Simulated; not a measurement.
# C2H6OZn (SMILES CC[O][ZnH]): what the fields show

```yaml
atoms:
  - { symbol: C, position_ang: [-0.0149, 0.8974, -0.3972] }
  - { symbol: C, position_ang: [1.2470, 0.5358, -1.1956] }
  - { symbol: O, position_ang: [2.0865, 1.6414, -1.4531] }
  - { symbol: Zn, position_ang: [1.5469, 3.3079, -1.8488] }
  - { symbol: H, position_ang: [-0.6295, 0.0039, -0.1585] }
  - { symbol: H, position_ang: [-0.6561, 1.5984, -0.9780] }
  - { symbol: H, position_ang: [0.2621, 1.3952, 0.5552] }
  - { symbol: H, position_ang: [1.8339, -0.2188, -0.6186] }
  - { symbol: H, position_ang: [0.9428, 0.0257, -2.1451] }
  - { symbol: H, position_ang: [1.2772, 4.7657, -2.1871] }
```

Geometry: BLYP-D3(BJ)/def2-SVP.

Theory: isolated molecule in a Gaussian basis; Kohn-Sham density functional theory, functional PBE0.

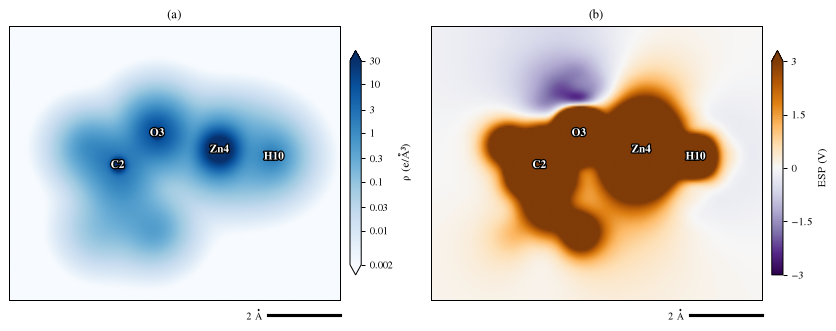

Figure 1. (a) total electron density; (b) electrostatic potential on the plane of atoms C2, O3 and Zn4.

> Interpret the plot.

The plane passes through C, O, Zn and H nuclei. C–O (1.41 Å): ρ is about 2 e/Å³ halfway, with its minimum of 1.8 e/Å³ about 0.5 Å from C. Zn–O (1.80 Å): the density is about 0.87 e/Å³ at the midpoint. Zn–H (1.52 Å): the density is about 1.2 e/Å³ at the midpoint. In this plane, outside the dense part of the molecule, the potential is most negative (−2.3 V) near O3.

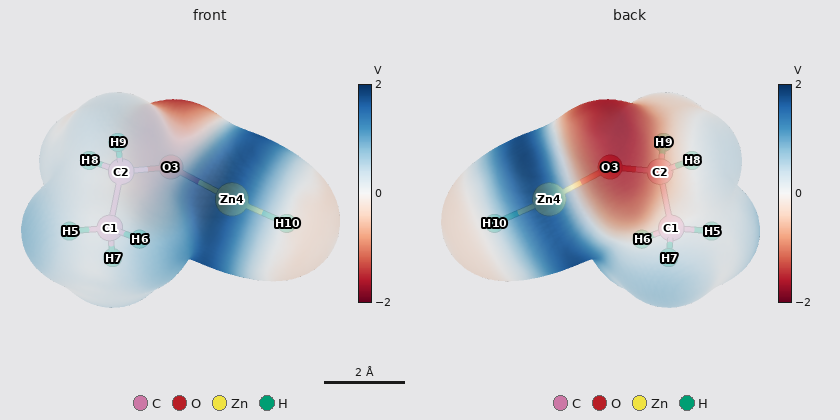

Figure 2. The electrostatic potential painted on the density surface at 0.002 e/bohr³, seen from the front and from behind; the colour scale runs from red (negative) to blue (positive).

> Which sites attract a positive test charge, and which a negative one?

A positive charge is drawn to the negative regions and a negative charge to the positive ones. The most negative region (about −1.7 V) lies over O3, the most positive (about +1.9 V) over Zn4. O3 is a likely acceptor of a hydrogen bond.

> What dipole moment does the calculation give?

Its dipole moment is 1.23 D.

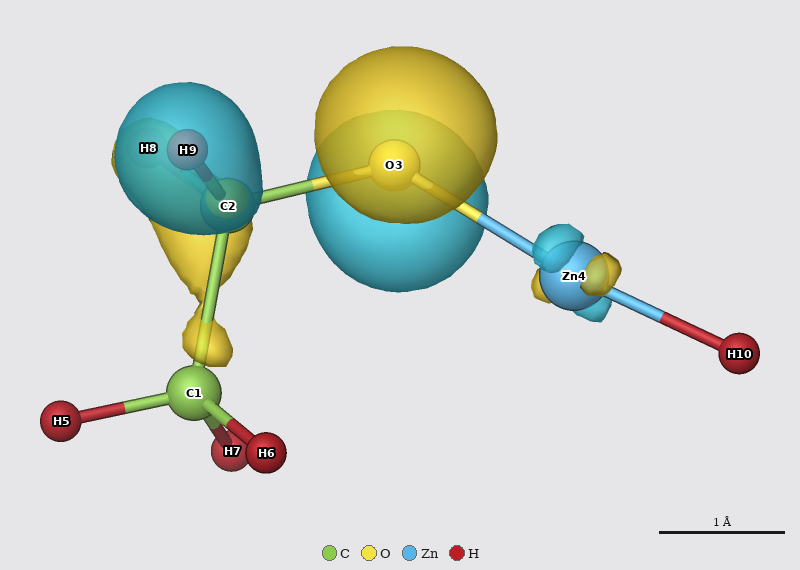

Figure 3. One frontier orbital at ±0.2 Å⁻³ᐟ² (yellow and cyan are the two phases), seen across its widest extent.

> Which orbital is it: HOMO or LUMO?

The HOMO, at −7.27 eV. Its weight (Hirshfeld) is mainly on O3 (about 60 %), C2 (about 15 %), H9 (about 10 %) and Zn4 (about 10 %).

The run behind this (10 atoms in its input) needed 8.4 s (wall time) on 2 threads of Arm Neoverse V2. Command: `dft run input.yaml --threads 2 --pin off --max-ram 4350MiB --events-out events.jsonl --progress --plain --runs-dir runs`. The host was shared, so the time is rough. The program was a development build.
